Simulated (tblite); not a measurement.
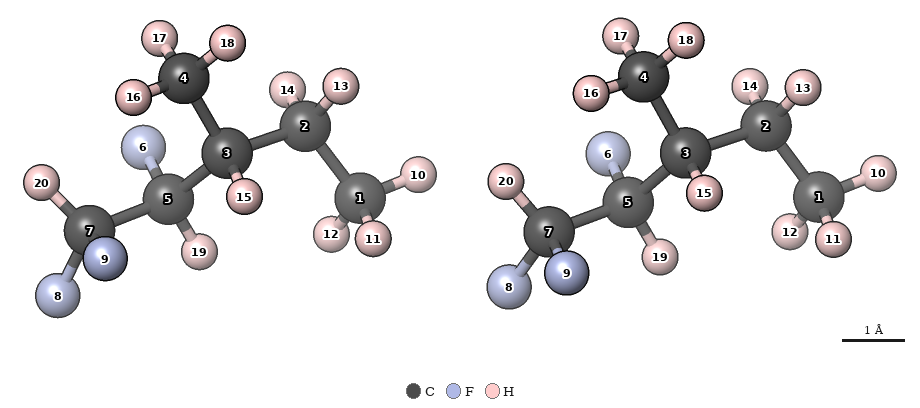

Two geometries of C6H11F3, drawn at one scale. One is the start of a relaxation, the other its converged end. A ball-and-stick model, seen at a tilt.

These are results of tblite, GFN2-xTB geometry optimisation, gas phase, not measurements. 

Which geometry has the lower energy?

The left one is the relaxed one. The largest move after the best rigid fit is that of F9, 0.25 Å. Largest moves by element: F 0.25 Å, H 0.20 Å, C 0.06 Å. Among the contacts that change: C2–C3 1.560 → 1.535 Å, C2–H13 1.111 → 1.092 Å, C1–C2 1.507 → 1.525 Å, C1–H10 1.104 → 1.087 Å. Bond angles that change, for instance: H16–C4–H18 105.7° → 108.0°, F6–C5–C7 108.9° → 106.6°. Over 64 geometry steps the energy falls by 0.077 eV.

Time and hardware: the GFN2-xTB geometry optimisation behind this (20 atoms in its input) needed 1.3 s of wall time on one thread of AMD EPYC, with a peak memory of 0.18 GiB. The host was shared, so the time is rough.
